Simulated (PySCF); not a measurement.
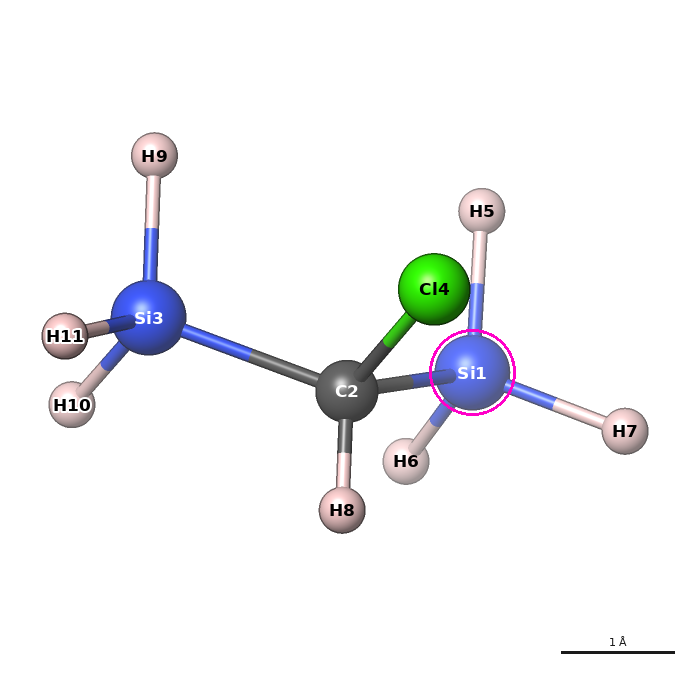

Orthographic view. Distant atoms are faded towards the background colour. The geometry was computed by an optimisation with PBE0-D3(BJ)/def2-SVP. No frequency run is at hand to confirm it as a minimum.

**Name the neighbours of the circled atom.**

The circled atom is Si1; it is bonded to C2, H5, H6, H7.

**Of Si3 and H11, which is nearer the viewer?**

H11; the bond to Si3 points away from the viewer, so it looks shorter than its 1.49 Å.

**Which two atoms are farthest apart in space?**

H7 and H11, 5.55 Å.

**What is the shortest path along bonds from the circled atom to H11?**

Si1–C2–Si3–H11, 3 bonds; through space the two are 4.48 Å apart.

Run time: the PBE0-D3(BJ)/def2-SVP geometry optimisation behind this (11 atoms in its input) took 19 s (wall time) on one thread of Arm Neoverse V1, with a peak memory of 0.43 GiB. The host was shared, so the time is rough.
